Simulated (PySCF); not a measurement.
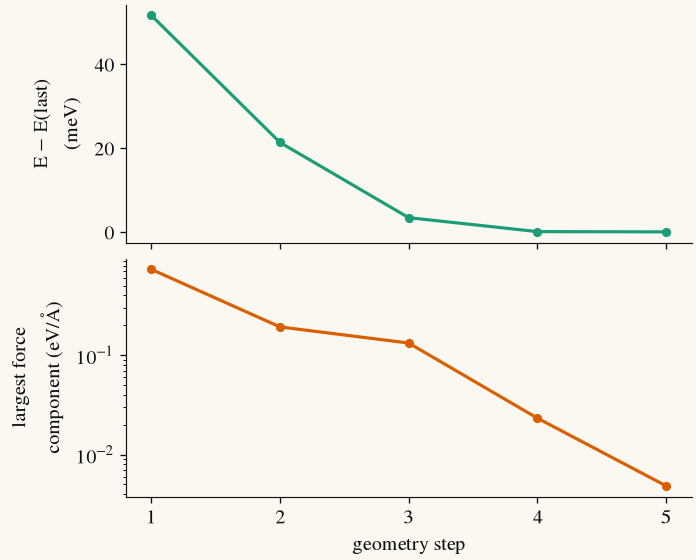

History of a geometry optimisation. The start has point group C2v, which is kept. A held symmetry can leave a saddle point.

TaSe2- molecule (charge −1); RKS-based PBE0, Ta def2-SVPD with ECP60, Se def2-SVPD; non-relativistic Hamiltonian with scalar-relativistic core potentials; density fitting in PySCF 2.14.0.

Question: How did it end, and what did it gain?

Answer: The optimisation met its thresholds at geometry 5, counting the start as the first. The energy fell by about 52 meV from the first step to the last. The largest force component goes from about 0.73 eV/Å at the start to 5 × 10⁻³ eV/Å at the end.

Timing: the PySCF run behind this (3 atoms in its input) took 13 s of wall time on 4 threads (processor not recorded).
